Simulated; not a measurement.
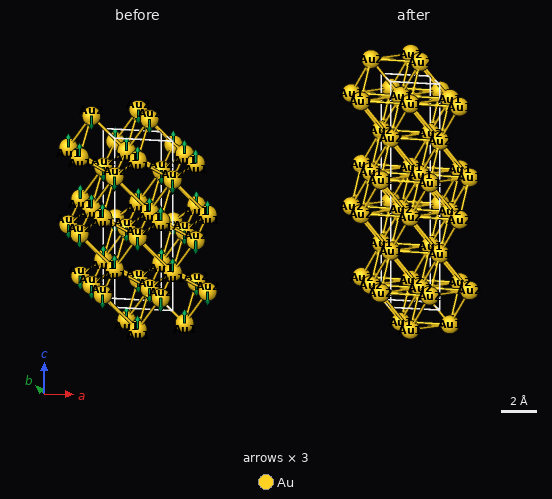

The structure of crystalline Au (built on the grey arsenic (A7)_166 type) (coarse preliminary run) before (left) and after (right) a relaxation, at one scale. The green arrows give the displacements (the part carried along by the change of the cell is left out), magnified 3 times.

Style: ball-and-stick. Shown: the conventional cell (3 times the calculation's cell), slightly off an axis. Lengths and directions refer to the drawn axes.

Case: grey arsenic (A7) type (R-3m, No. 166).

Computed with DFT PBE, scalar-relativistic, plane waves, PAW. Settings: plane-wave cutoff 420 eV; k-point mesh 6 × 6 × 6; occupations gaussian; smearing width 0.1 eV; no spin polarisation; cell and atoms relaxed; force threshold 0.04 eV/Å; at most 70 steps.

### Summarise the run.

The energy falls by 852 meV per atom in 13 accepted moves (17 points after the start). Largest force component: 5.6 eV/Å at the start, 0.00054 eV/Å at the end. Pressure: 30.76 GPa at the start and −0.11 GPa at the end. The line search rejected the trial steps at points 8, 10 of the run. At 2 points the geometry stayed and the basis and grid were re-selected for the new cell (energy shift of 33.8 meV per atom at most each time). The largest moves relative to the cell, 0.30 Å, are those of Au1 and Au2. Au1 goes along +c. The drawn cell changes as follows: a = b 3.615 → 3.063 Å (−15.3 %), c 10.055 → 13.412 Å (+33.4 %); the volume changes by −4.2 %. Near-neighbour distances that change, for instance: Au1–Au1 3.615 → 3.063 Å, Au1–Au2 2.420 → 2.850 Å, Au1–Au2 (another image) 2.980 → 2.850 Å. Bond angles that change, for instance: Au2–Au1–Au2 96.7° → 65.0°, Au2–Au1–Au2 93.4° → 115.0°, Au2–Au1–Au2 164.8° → 180.0°. The space group stays R-3m (No. 166). The run took roughly 20 core-seconds on a shared host.
